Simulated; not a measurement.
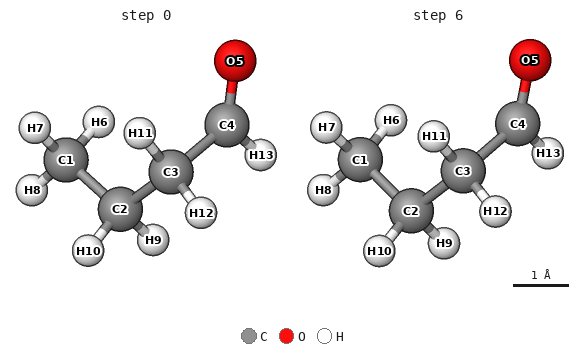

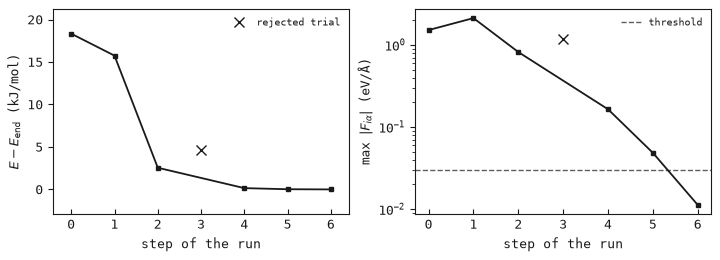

First and last geometry of a relaxation of C4H8O (coarse preliminary run), with the history of the run. The picture is a ball-and-stick view, seen at a tilt.

The start comes from a force field.

The calculation used RKS PBE-D4/def2-SVP.

The input:
```yaml
crystal:
  periodic: [false, false, false]
  atoms:
    - {symbol: C, position_ang: [-1.420300, -0.285200, 0.596400]}
    - {symbol: C, position_ang: [-0.210900, -0.838400, -0.152800]}
    - {symbol: C, position_ang: [1.070800, -0.088700, 0.043600]}
    - {symbol: C, position_ang: [1.014500, 1.291600, -0.656700]}
    - {symbol: O, position_ang: [1.258200, 2.315200, -0.048700]}
    - {symbol: H, position_ang: [-1.616100, 0.738400, 0.177500]}
    - {symbol: H, position_ang: [-1.224600, -0.185700, 1.655500]}
    - {symbol: H, position_ang: [-2.303200, -0.866100, 0.404300]}
    - {symbol: H, position_ang: [-0.459000, -0.881900, -1.262900]}
    - {symbol: H, position_ang: [-0.083400, -1.886900, 0.179500]}
    - {symbol: H, position_ang: [1.252400, 0.119900, 1.159300]}
    - {symbol: H, position_ang: [1.940600, -0.671500, -0.365100]}
    - {symbol: H, position_ang: [0.803600, 1.256100, -1.755400]}
basis:
  gaussian: {orbitals: def2-SVP}
hamiltonian: {xc: pbe, dispersion: d4}
relax: {f_tol: 0.03, max_steps: 200}
```

Command:
```bash
dft run in.yaml --threads 4 --pin off --events-out ev --progress --plain --max-ram 10444MiB
```

What do the curves and the structures tell?

It converged. Over 5 accepted moves (6 points after the start) the energy falls by 18.3 kJ/mol. The largest force component goes from 1.5 to 0.011 eV/Å. The line search rejected the trial step at point 3 of the run, counted from 0. The largest move after the best rigid fit is that of H13, 0.10 Å. Largest moves by element: H 0.10 Å, O 0.06 Å, C 0.06 Å. Among the contacts that change: C2–C3 1.498 → 1.538 Å, C3–H11 1.149 → 1.110 Å, C3–C4 1.549 → 1.513 Å, C1–H8 1.074 → 1.109 Å. Among the angles between lasting bonds that change: C2–C1–H6 106.6° → 111.7°, C3–C4–O5 121.1° → 125.6°, H7–C1–H8 111.9° → 107.7°. Cost: 8.5 s on 4 threads of Arm Neoverse V1, on a shared host.
